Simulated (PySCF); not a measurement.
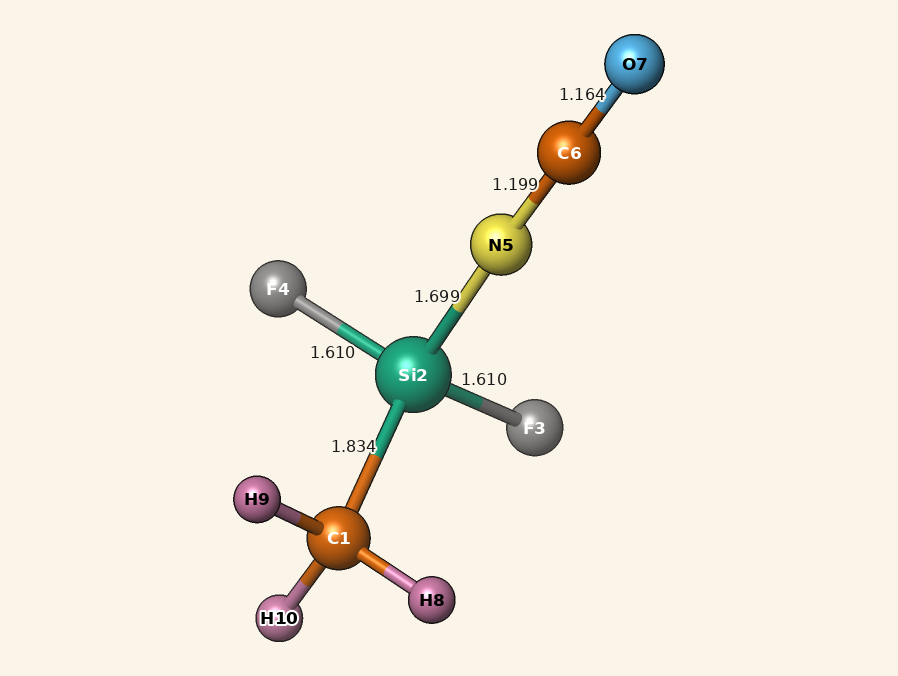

Bond lengths are marked in Å; every bond is drawn as one stick. The computed structure is the end point of a PBE0-D3(BJ)/def2-SVP optimisation. No frequency run is at hand to confirm it as a minimum.

Question: Which of the marked bonds are single, double, triple or aromatic?

Answer: C1–Si2 single; Si2–F3 single; Si2–F4 single; Si2–N5 single; N5–C6 double; C6–O7 double.

Question: Give the structure as SMILES.

Answer: C[Si](F)(F)N=C=O

Timing: the PBE0-D3(BJ)/def2-SVP geometry optimisation behind this (10 atoms in its input) needed 1.8 min of wall time on one thread (processor not recorded).
